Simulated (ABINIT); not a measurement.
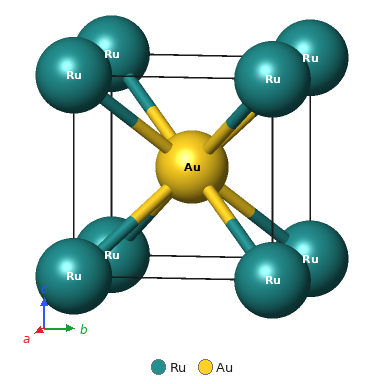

System: RuAu, space group Pm-3m (No. 221) (cell built by us, not taken from a database). The picture shows the conventional cell.

Starting cell:
```
CELL_PARAMETERS angstrom
3.16481 0.00000 0.00000
0.00000 3.16481 0.00000
0.00000 0.00000 3.16481
ATOMIC_POSITIONS crystal
Ru 0.00000 0.00000 0.00000
Au 0.50000 0.50000 0.50000
```

Calculation (ABINIT 10.8.3): plane-wave DFT, no spin polarisation; energies at scaled volumes of the given cell, shape and fractions fixed, counted from the fit's minimum, third-order Birch-Murnaghan fit. Level: PBE.

k mesh 8×8×8; occupations Fermi–Dirac; smearing width 0.05 eV; potentials JTH PAW PBE v2.0; wave cutoff 544.2 eV; program settings ecut fine grid 1088.46 eV.

What does the calculation give for the energy and pressure against volume? The volume takes the values 14.90, 15.22, 15.53, 15.85, 16.17, 16.48, 16.80 Å³/atom.

A third-order Birch–Murnaghan fit gives V0 = 15.91 Å³/atom, B0 = 207 GPa and B′ = 5.5. The energy is 47.38 meV/atom at volume 14.90 Å³/atom and 28.85 meV/atom at 16.80 Å³/atom; the lowest computed point is at volume 15.85 Å³/atom (0.14 meV/atom), and no other minimum shows. The pressure falls from 16.01 GPa at volume 14.90 Å³/atom to −9.84 GPa at 16.80 Å³/atom, and changes sign near 15.90 Å³/atom.

```csv
volume (Å³/atom),energy (meV/atom),pressure (GPa)
14.90,47.38,16.01
15.22,21.27,10.23
15.53,5.94,5.12
15.85,0.14,0.60
16.17,2.66,-3.31
16.48,12.54,-6.79
16.80,28.85,-9.84
```

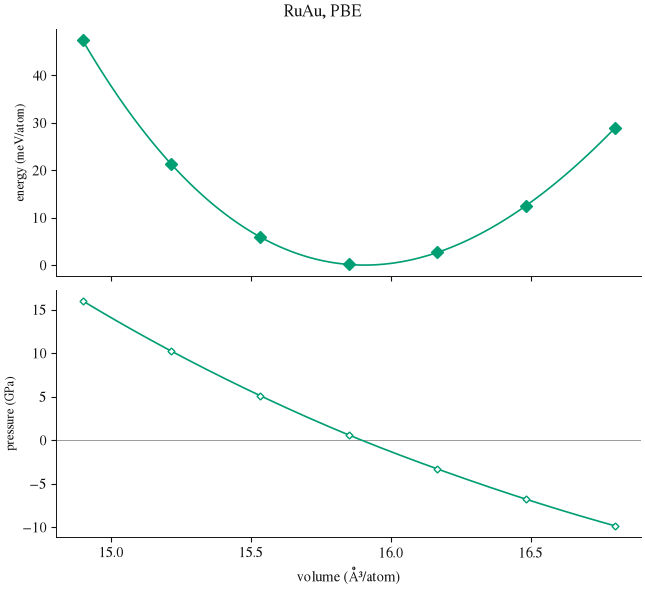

Caveats: pressures at fixed basis lie under the slope of the energies; spin-orbit coupling left out, heavy elements.

Time and hardware: the PBE equation of state behind this (2 atoms in its input) took 3.4 min (wall time) on one thread of Arm Neoverse V1. Launch command: `abinit run.abi > log 2>&1`. The host was shared with other jobs.
